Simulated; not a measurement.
Zn2O2F: single-point calculation (part 1 of 2)

Zn2O2F (slab, 5 atoms in the cell), computed with DFT PBE+D3(BJ), scalar-relativistic, plane waves, PAW, PAW set soft_1, spin-polarised.

Figures and captions count atoms from 1; the log counts them from 0 in places.

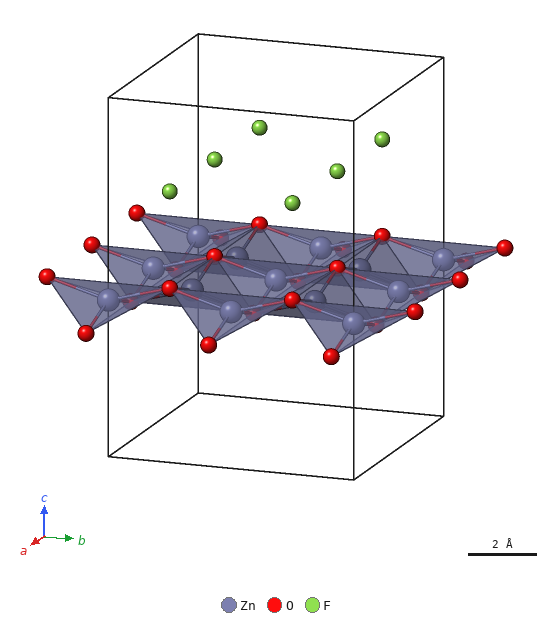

Fig. 1: The input geometry (polyhedral view of the 2 × 2 repeat of the cell, with the vacuum cut short, seen slightly off an axis; polyhedra are completed across the faces of the cell). An atom can appear more than once, as a periodic image.

### Input file
```yaml
crystal:
  lattice:
    - [3.8869868784, 0.0, 0.0]
    - [0.0, 3.8869868784, 0.0]
    - [0.0, 0.0, 18.074584088]
  atoms:
    - { symbol: Zn, position: [0.0, 0.0, 0.2510316155] }
    - { symbol: Zn, position: [0.5, 0.5, 0.2510316155] }
    - { symbol: O, position: [0.0, 0.5, 0.2807580005] }
    - { symbol: O, position: [0.5, 0.0, 0.2213052306] }
    - { symbol: F, position: [0.0, 0.5, 0.4461836604], spin: 1.0 }
basis:
  ecutwfc: 420
kpoints:
  mp_grid: { grid: [7, 7, 1] }
hamiltonian:
  xc: pbe
  pseudopotentials: { kind: paw, paw: { folder: soft_1 } }
  dispersion: d3bj
scf:
  occupations: { method: gaussian, width: 0.05 }
output:
  forces: true
  eigenvalues: true
  populations: true
  write_density: true
  write_potential: true
  elf: true
  volumetric_format: npy
magnetization:
  spin_polarized: true
efield:
  axis: 3
  dipole_correction: true
  ramp_width: 0.04
```

Run on 1 thread of Arm Neoverse V2, 24 GiB of memory available, shared host.

Command:
```bash
dft run input.yaml --threads 1 --pin off --max-ram 3072MiB --backend cpu --events-out ev --progress --plain --runs-dir out
```

### What the program printed
```
Engine: dft, aarch64-unknown-linux-gnu
Pseudopotentials: kind: paw
Pseudopotential: Zn, paw, valence charge 12, recommended cutoff 420 eV (normal), [file]
Pseudopotential: O, paw, valence charge 6, recommended cutoff 420 eV (normal), [file]
Pseudopotential: F, paw, valence charge 7, recommended cutoff 420 eV (normal), [file]
Functional definition: PBE
  parameter kappa = 0.804
  parameter beta = 0.06672455060314922
  exchange = pbe_x(kappa = kappa, mu = beta*pi^2/3)
  correlation = pbe_c(beta = beta)
Crystal: 5 atoms, lattice volume = 273.083 Å³
Basis set: ecut = 420 eV, 5381 PW (Γ), exchange–correlation on 54×54×250 points (8 copies of the dense FFT grid, shifted against one another)
Bands: 27, of which v1, the nominal top of the filled ones, is band 22 counted from 1 (21 counted from 0)
Symmetry: 8 space group operations
k-points: 10 of 49
Non-local potential: Zn, projectors of the file, l = 0: 2, l = 1: 2, l = 2: 3, l = 3: 1
Non-local potential: O, projectors of the file, l = 0: 2, l = 1: 2, l = 2: 1
Non-local potential: F, projectors of the file, l = 0: 2, l = 1: 2, l = 2: 1
PAW form: soft (Blöchl's): semilocal exchange-correlation on the pseudo side does not see the compensation charge
PAW one-centre angular grid: Zn, 590 points (default); XC on 64 Gauss nodes
PAW one-centre angular grid: O, 110 points (default); XC on 64 Gauss nodes
PAW one-centre angular grid: F, 110 points (default); XC on 64 Gauss nodes
Starting moments: Σ|m| = 1 μB on 1 of 5 sites
Initial wavefunctions: pseudopotential atomic-orbital guess
Functional: x = pbe(κ = 0.804, μ = 0.2195149727645171), c = pbe(β = 0.06672455060314922)
SCF iter   1: F=—  HF=-8582.607938 eV  |F-HF|=—  |Δ(HF+E_count)|=         —  Δρ=5.54e-2 (↑3.29e-2 ↓5.54e-2)  dr2=3.00e1  dr2_m=1.17e0  M=0.002 μB ∫|m|=0.123 μB  β_m=0.30  ethr=3.10e-3  p=-0.000 e·Å  D=-5.27e-6 V/Å  ΔV_dip=0.00 eV  dr2_dipole=4.09e0  V_vac-E_F(+/−)=8.54/8.54 eV  ⟨swp⟩=7.6  Hψ=2850  notcnv=0
efield: sawtooth ramp at fractional position 0.8137 (placed from the atoms, in the widest stretch of the axis that holds none; the zero of the levels goes with the place), width 0.0400; the density the first Hamiltonian is built on has a dipole p = -0.000 e·Å; the dipole correction subtracts the counter field D = -5.27e-6 V/Å, which shifts the + side's vacuum level by +0.00 eV against the − side's; the planar-averaged density in the ramp window peaks in size at 6.0e-6 e/Å³
preconditioner: auto → Resta (q_TF=auto, 2.005 Å⁻¹)  ε∞=2.5  [insulator: Δε(μ)=0.118 eV  Ē_g=11.848 eV  σ=0.050 eV  W_gap=0.60  n_scr=38 (ndim 8)  ℏωp=14.7 eV  f_vac=0.696  D(μ)=4.43/eV (n_scr^D=20)  ε∞_Penn≈2.5  vacuum switching on, ρ_ref=1.0e-2 e/Å³]
spin=Collinear: Resta preconditioning applied to the charge; magnetization (m = ρ↑ − ρ↓) channel mixes plain (no charge-response kernel on spin).
SCF iter   2: F=—  HF=-8580.906440 eV  |F-HF|=—  |Δ(HF+E_count)|=    1.70e0  Δρ=7.44e-2 (↑2.52e-2 ↓7.44e-2)  dr2=4.81e1  dr2_m=2.29e0  M=2.122 μB ∫|m|=2.136 μB  β_m=1.00  ethr=3.10e-3  p=-0.599 e·Å  D=-3.97e-1 V/Å  ΔV_dip=7.18 eV  dr2_dipole=1.02e1  V_vac-E_F(+/−)=8.91/1.73 eV  ⟨swp⟩=4.8  Hψ=1483  notcnv=0  defer=20  κ⁻¹=1.0e0(r=1)
preconditioner: auto → LDOS  [metal: Δε(μ)=0.012 eV  Ē_g=11.912 eV  σ=0.050 eV  W_gap=0.14  n_scr=38 (ndim 8)  ℏωp=14.7 eV  f_vac=0.702  D(μ)=11.78/eV (n_scr^D=104)]
spin=Collinear: LDOS preconditioning applied to the charge; magnetization (m = ρ↑ − ρ↓) channel mixes plain (no charge-response kernel on spin).
SCF iter   3: F=—  HF=-8577.968938 eV  |F-HF|=—  |Δ(HF+E_count)|=    2.94e0  Δρ=3.35e-2 (↑3.35e-2 ↓2.69e-2)  dr2=5.07e0  dr2_m=1.22e0  M=1.000 μB ∫|m|=1.037 μB  β_m=0.30  ethr=3.10e-3  p=-0.250 e·Å  D=-1.66e-1 V/Å  ΔV_dip=3.00 eV  dr2_dipole=4.60e-2  V_vac-E_F(+/−)=9.02/6.02 eV  ⟨swp⟩=3.3  Hψ=1316  notcnv=0  defer=7  κ⁻¹=6.7e-3(r=2)
SCF iter   4: F=—  HF=-8577.177732 eV  |F-HF|=—  |Δ(HF+E_count)|=   7.91e-1  Δρ=2.04e-2 (↑2.04e-2 ↓1.31e-2)  dr2=9.70e-1  dr2_m=5.95e-1  M=1.000 μB ∫|m|=1.022 μB  β_m=0.30  ethr=3.10e-3  p=-0.359 e·Å  D=-2.38e-1 V/Å  ΔV_dip=4.30 eV  dr2_dipole=1.21e-1  V_vac-E_F(+/−)=9.42/5.12 eV  ⟨swp⟩=2.7  Hψ=1244  notcnv=0  defer=20  κ⁻¹=6.4e-3(r=3)
SCF iter   5: F=—  HF=-8577.199557 eV  |F-HF|=—  |Δ(HF+E_count)|=   2.18e-2  Δρ=1.91e-2 (↑1.38e-2 ↓1.91e-2)  dr2=1.62e-1  dr2_m=5.66e-1  M=1.000 μB ∫|m|=1.018 μB  β_m=0.30  ethr=2.26e-3  p=-0.347 e·Å  D=-2.30e-1 V/Å  ΔV_dip=4.15 eV  dr2_dipole=2.72e-3  V_vac-E_F(+/−)=9.70/5.55 eV  ⟨swp⟩=1.9  Hψ=761  notcnv=0  defer=20  κ⁻¹=9.2e-4(r=4)
SCF iter   6: F=—  HF=-8577.310943 eV  |F-HF|=—  |Δ(HF+E_count)|=   1.11e-1  Δρ=2.33e-2 (↑9.88e-3 ↓2.33e-2)  dr2=4.66e-1  dr2_m=5.57e-1  M=0.952 μB ∫|m|=0.978 μB  β_m=0.30  ethr=3.77e-4  p=-0.338 e·Å  D=-2.24e-1 V/Å  ΔV_dip=4.04 eV  dr2_dipole=3.62e-2  V_vac-E_F(+/−)=9.80/5.75 eV  ⟨swp⟩=2.0  Hψ=690  notcnv=0  defer=20  κ⁻¹=2.5e-5(r=5)
SCF iter   7: F=—  HF=-8577.427304 eV  |F-HF|=—  |Δ(HF+E_count)|=   1.16e-1  Δρ=2.98e-2 (↑7.02e-3 ↓2.98e-2)  dr2=6.20e-1  dr2_m=5.46e-1  M=0.993 μB ∫|m|=1.039 μB  β_m=0.30  ethr=3.77e-4  p=-0.344 e·Å  D=-2.28e-1 V/Å  ΔV_dip=4.12 eV  dr2_dipole=4.39e-3  V_vac-E_F(+/−)=9.87/5.76 eV  ⟨swp⟩=1.0  Hψ=610  notcnv=0  defer=20  κ⁻¹=2.5e-5(r=6)
SCF iter   8: F=—  HF=-8577.642041 eV  |F-HF|=—  |Δ(HF+E_count)|=   2.15e-1  Δρ=3.21e-2 (↑9.05e-3 ↓3.21e-2)  dr2=1.13e0  dr2_m=3.82e-1  M=1.000 μB ∫|m|=1.056 μB  β_m=1.00  ethr=3.77e-4  p=-0.347 e·Å  D=-2.30e-1 V/Å  ΔV_dip=4.16 eV  dr2_dipole=4.41e-2  V_vac-E_F(+/−)=9.84/5.69 eV  ⟨swp⟩=2.5  Hψ=898  notcnv=0  defer=20  κ⁻¹=2.2e-5(r=7)
SCF iter   9: F=—  HF=-8577.902151 eV  |F-HF|=—  |Δ(HF+E_count)|=   2.60e-1  Δρ=2.44e-2 (↑2.23e-2 ↓2.44e-2)  dr2=1.48e0  dr2_m=4.35e-3  M=1.000 μB ∫|m|=1.058 μB  β_m=1.00  ethr=3.77e-4  p=-0.351 e·Å  D=-2.32e-1 V/Å  ΔV_dip=4.20 eV  dr2_dipole=7.00e-2  V_vac-E_F(+/−)=9.73/5.53 eV  ⟨swp⟩=2.5  Hψ=1227  notcnv=0  defer=23  κ⁻¹=2.1e-6(r=8)
SCF iter  10: F=—  HF=-8578.135843 eV  |F-HF|=—  |Δ(HF+E_count)|=   2.34e-1  Δρ=2.70e-2 (↑2.70e-2 ↓2.68e-2)  dr2=1.88e0  dr2_m=5.73e-4  M=1.000 μB ∫|m|=1.053 μB  β_m=1.00  ethr=3.77e-4  p=-0.359 e·Å  D=-2.38e-1 V/Å  ΔV_dip=4.30 eV  dr2_dipole=8.35e-2  V_vac-E_F(+/−)=9.68/5.38 eV  ⟨swp⟩=2.0  Hψ=591  notcnv=0  defer=23  κ⁻¹=2.2e-6(r=8)
SCF iter  11: F=—  HF=-8578.238755 eV  |F-HF|=—  |Δ(HF+E_count)|=   1.03e-1  Δρ=2.84e-2 (↑2.84e-2 ↓2.80e-2)  dr2=2.03e0  dr2_m=6.32e-4  M=1.000 μB ∫|m|=1.049 μB  β_m=1.20  ethr=3.77e-4  p=-0.358 e·Å  D=-2.37e-1 V/Å  ΔV_dip=4.28 eV  dr2_dipole=8.39e-2  V_vac-E_F(+/−)=9.65/5.36 eV  ⟨swp⟩=1.5  Hψ=601  notcnv=0  defer=23
Mixer restart at iter 11: flushing history
spin-set hold released at iteration 11 (site moments contracting): the magnetisation degrees of freedom join the quasi-Newton model from the next iteration; the mixer history was flushed
SCF iter  12: F=—  HF=-8577.840920 eV  |F-HF|=—  |Δ(HF+E_count)|=   3.98e-1  Δρ=1.95e-2 (↑1.95e-2 ↓1.94e-2)  dr2=1.03e0  dr2_m=2.59e-4  M=1.000 μB ∫|m|=1.048 μB  β_m=0.63  ethr=3.77e-4  p=-0.329 e·Å  D=-2.18e-1 V/Å  ΔV_dip=3.95 eV  dr2_dipole=5.16e-2  V_vac-E_F(+/−)=9.49/5.54 eV  ⟨swp⟩=2.0  Hψ=1053  notcnv=0  defer=23
density mixer auto → msr1: a metal under ldos (density of states about μ 0.63 of a free-electron gas's, 38 screened modes)
SCF iter  13: F=—  HF=-8577.529985 eV  |F-HF|=—  |Δ(HF+E_count)|=   3.11e-1  Δρ=1.45e-2 (↑1.63e-3 ↓1.45e-2)  dr2=8.01e-1  dr2_m=1.50e-1  M=0.860 μB ∫|m|=0.916 μB  β_m=0.53  ethr=3.77e-4  p=-0.269 e·Å  D=-1.78e-1 V/Å  ΔV_dip=3.22 eV  dr2_dipole=1.45e-1  V_vac-E_F(+/−)=9.11/5.89 eV  ⟨swp⟩=3.0  Hψ=1167  notcnv=0  defer=23
SCF iter  14: F=—  HF=-8577.527921 eV  |F-HF|=—  |Δ(HF+E_count)|=   2.06e-3  Δρ=5.03e-3 (↑1.61e-3 ↓5.03e-3)  dr2=7.11e-2  dr2_m=2.68e-2  M=0.984 μB ∫|m|=1.034 μB  β_m=0.76  ethr=3.77e-4  p=-0.276 e·Å  D=-1.83e-1 V/Å  ΔV_dip=3.31 eV  dr2_dipole=1.54e-2  V_vac-E_F(+/−)=9.18/5.87 eV  ⟨swp⟩=2.1  Hψ=746  notcnv=0  defer=20
SCF iter  15: F=—  HF=-8577.539965 eV  |F-HF|=—  |Δ(HF+E_count)|=   1.20e-2  Δρ=4.35e-3 (↑7.90e-4 ↓4.35e-3)  dr2=1.05e-1  dr2_m=1.11e-2  M=0.998 μB ∫|m|=1.058 μB  β_m=0.78  ethr=1.65e-4  p=-0.287 e·Å  D=-1.90e-1 V/Å  ΔV_dip=3.44 eV  dr2_dipole=2.10e-2  V_vac-E_F(+/−)=9.31/5.87 eV  ⟨swp⟩=2.2  Hψ=636  notcnv=0  defer=20
SCF iter  16: F=—  HF=-8577.536541 eV  |F-HF|=—  |Δ(HF+E_count)|=   3.42e-3  Δρ=1.28e-3 (↑6.15e-4 ↓1.28e-3)  dr2=1.36e-2  dr2_m=1.14e-3  M=1.000 μB ∫|m|=1.068 μB  β_m=0.63  ethr=1.65e-4  p=-0.293 e·Å  D=-1.94e-1 V/Å  ΔV_dip=3.51 eV  dr2_dipole=3.22e-3  V_vac-E_F(+/−)=9.36/5.85 eV  ⟨swp⟩=2.1  Hψ=599  notcnv=0  defer=20
SCF iter  17: F=—  HF=-8577.536324 eV  |F-HF|=—  |Δ(HF+E_count)|=   2.17e-4  Δρ=7.94e-4 (↑5.01e-4 ↓7.94e-4)  dr2=6.60e-3  dr2_m=4.29e-4  M=1.000 μB ∫|m|=1.065 μB  β_m=0.65  ethr=3.17e-5  p=-0.295 e·Å  D=-1.96e-1 V/Å  ΔV_dip=3.53 eV  dr2_dipole=1.47e-3  V_vac-E_F(+/−)=9.37/5.83 eV  ⟨swp⟩=1.6  Hψ=568  notcnv=0  defer=20
SCF iter  18: F=—  HF=-8577.535949 eV  |F-HF|=—  |Δ(HF+E_count)|=   3.75e-4  Δρ=2.24e-4 (↑2.24e-4 ↓1.75e-4)  dr2=1.50e-4  dr2_m=7.33e-5  M=1.000 μB ∫|m|=1.060 μB  β_m=0.60  ethr=1.53e-5  p=-0.298 e·Å  D=-1.97e-1 V/Å  ΔV_dip=3.57 eV  dr2_dipole=5.92e-6  V_vac-E_F(+/−)=9.39/5.82 eV  ⟨swp⟩=1.6  Hψ=532  notcnv=0  defer=20
SCF iter  19: F=—  HF=-8577.536029 eV  |F-HF|=—  |Δ(HF+E_count)|=   8.02e-5  Δρ=1.76e-4 (↑8.01e-5 ↓1.76e-4)  dr2=1.76e-4  dr2_m=2.43e-5  M=1.000 μB ∫|m|=1.061 μB  β_m=0.80  ethr=3.49e-7  p=-0.299 e·Å  D=-1.98e-1 V/Å  ΔV_dip=3.58 eV  dr2_dipole=3.16e-5  V_vac-E_F(+/−)=9.40/5.81 eV  ⟨swp⟩=2.1  Hψ=865  notcnv=0  defer=20
SCF iter  20: F=—  HF=-8577.536035 eV  |F-HF|=—  |Δ(HF+E_count)|=   6.66e-6  Δρ=4.22e-5 (↑1.21e-5 ↓4.22e-5)  dr2=4.51e-6  dr2_m=1.66e-6  M=1.000 μB ∫|m|=1.061 μB  β_m=0.72  ethr=3.49e-7  p=-0.299 e·Å  D=-1.98e-1 V/Å  ΔV_dip=3.58 eV  dr2_dipole=2.45e-7  V_vac-E_F(+/−)=9.40/5.82 eV  ⟨swp⟩=1.6  Hψ=532  notcnv=0  defer=20
SCF iter  21: F=—  HF=-8577.535868 eV  |F-HF|=—  |Δ(HF+E_count)|=   1.67e-4  Δρ=2.32e-5 (↑3.49e-6 ↓2.32e-5)  dr2=2.75e-6  dr2_m=3.47e-7  M=1.000 μB ∫|m|=1.061 μB  β_m=0.86  ethr=1.05e-8  p=-0.299 e·Å  D=-1.98e-1 V/Å  ΔV_dip=3.58 eV  dr2_dipole=5.70e-7  V_vac-E_F(+/−)=9.39/5.81 eV  ⟨swp⟩=1.9  Hψ=675  notcnv=0  defer=20
iter 22 met the thresholds in force, and the SCF goes on: an eigenvalue changes by 5.95 meV, over its tolerance of 0.50 meV (output.eigenvalues, Limitations)
SCF iter  22: F=-8577.535868 eV  HF=-8577.535868 eV  |F-HF|=2.39e-8  |Δ(HF+E_count)|=   3.42e-8  Δρ=2.67e-6 (↑1.68e-6 ↓2.67e-6)  dr2=3.55e-8  dr2_m=4.93e-9  M=1.000 μB ∫|m|=1.061 μB  β_m=0.83  ethr=2.33e-10  p=-0.299 e·Å  D=-1.98e-1 V/Å  ΔV_dip=3.58 eV  dr2_dipole=4.51e-9  V_vac-E_F(+/−)=9.39/5.81 eV  ⟨swp⟩=17.1  Hψ=4705  notcnv=0
iter 23 met the thresholds in force, and the SCF goes on: an eigenvalue changes by 3.09 meV, over its tolerance of 0.50 meV (output.eigenvalues, Limitations)
SCF iter  23: F=-8577.535868 eV  HF=-8577.535868 eV  |F-HF|=5.22e-9  |Δ(HF+E_count)|=   3.72e-8  Δρ=2.16e-6 (↑4.15e-7 ↓2.16e-6)  dr2=2.38e-8  dr2_m=2.96e-9  M=1.000 μB ∫|m|=1.061 μB  β_m=1.00  ethr=8.25e-11  p=-0.299 e·Å  D=-1.98e-1 V/Å  ΔV_dip=3.58 eV  dr2_dipole=4.43e-9  V_vac-E_F(+/−)=9.39/5.81 eV  ⟨swp⟩=8.2  Hψ=3752  notcnv=0
Mixer restart at iter 23: flushing history
SCF iter  24: F=-8577.535861 eV  HF=-8577.535869 eV  |F-HF|=8.02e-6  |Δ(HF+E_count)|=   4.42e-7  Δρ=3.79e-5 (↑2.35e-6 ↓3.79e-5)  dr2=7.50e-6  dr2_m=8.19e-7  M=1.000 μB ∫|m|=1.061 μB  β_m=1.00  ethr=5.54e-11  p=-0.299 e·Å  D=-1.98e-1 V/Å  ΔV_dip=3.58 eV  dr2_dipole=1.41e-6  V_vac-E_F(+/−)=9.39/5.81 eV  ⟨swp⟩=2.4  Hψ=972  notcnv=0  κ⁻¹=1.0e0(r=1)
SCF iter  25: F=-8577.535868 eV  HF=-8577.535868 eV  |F-HF|=1.15e-9  |Δ(HF+E_count)|=   4.24e-7  Δρ=4.13e-7 (↑4.13e-7 ↓3.99e-7)  dr2=1.39e-9  dr2_m=1.30e-11  M=1.000 μB ∫|m|=1.061 μB  ethr=5.54e-11  p=-0.299 e·Å  D=-1.98e-1 V/Å  ΔV_dip=3.58 eV  dr2_dipole=4.78e-12  V_vac-E_F(+/−)=9.39/5.81 eV  ⟨swp⟩=8.6  Hψ=3949  notcnv=0
SCF 1 converged in 25 iterations: F = -8577.535868 eV  dr2 = 1.39e-9
  greatest PAW one-centre occupation: 0.992 electrons in one spin orbital (limit 2), on the Zn atom at site 1 (counted from 0), in its partial waves of l = 2
```

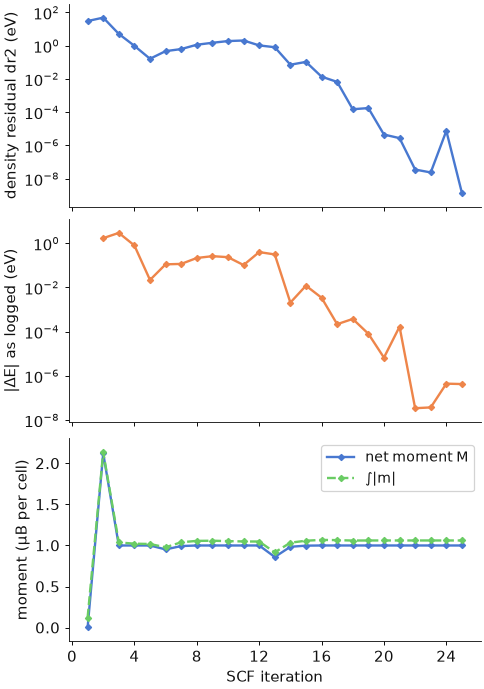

Fig. 2: Convergence of the self-consistent field: density residual dr2, size of the energy change and magnetic moment against the SCF iteration. The residual falls unevenly and jumps up by a factor of two or more 2 times on the way down. The net moment goes from 0.0 to 1.0 μB per cell, with excursions between 0.0 and 2.1 on the way.

The PBE+D3(BJ) single point behind this (5 atoms in its input) took 38 s on one thread of Arm Neoverse V2. The machine was shared with other jobs. The program was a development build.
